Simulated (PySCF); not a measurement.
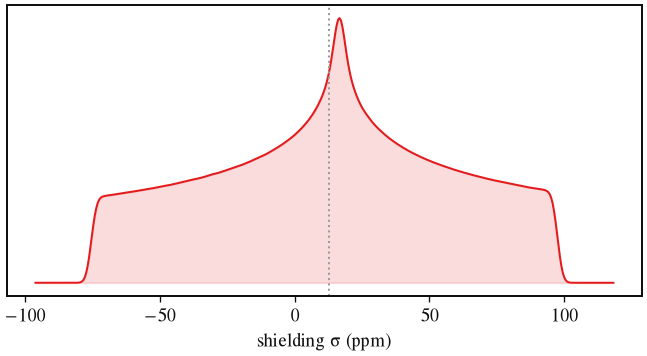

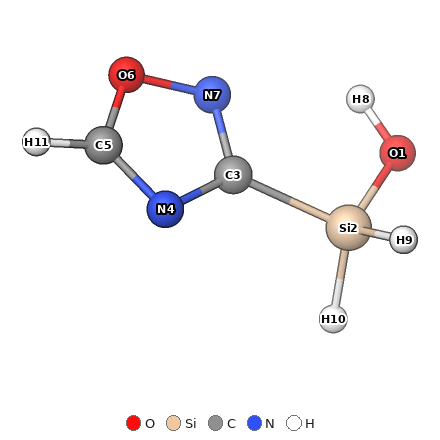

Static powder pattern (¹³C) from GIAO shielding tensors of C₂H₄N₂O₂Si, SMILES O[SiH2]c1ncon1, LC-wPBE/pcSseg-1 with PySCF, at a PBE0-D3(BJ)/def2-SVP geometry (no frequency check); absolute shielding, one fixed geometry of the isolated molecule without any motion, no dipolar terms. The dotted line is the isotropic value; skew is 3(σiso − σ22)/span.

Q: The pattern belongs to C5. Give the principal values, span and skew.

A: C5: σ11, σ22, σ33 = −75, 17, 97 ppm, isotropic 13, span 173 ppm, skew −0.06.

Note: one conformer of a flexible molecule.

Run time: the LC-wPBE/pcSseg-1 NMR shielding run behind this (11 atoms in its input) took 41 s on one thread of Intel Xeon Platinum 8175M, with a peak memory of 0.82 GiB. The host was shared with other jobs, which can slow a run.
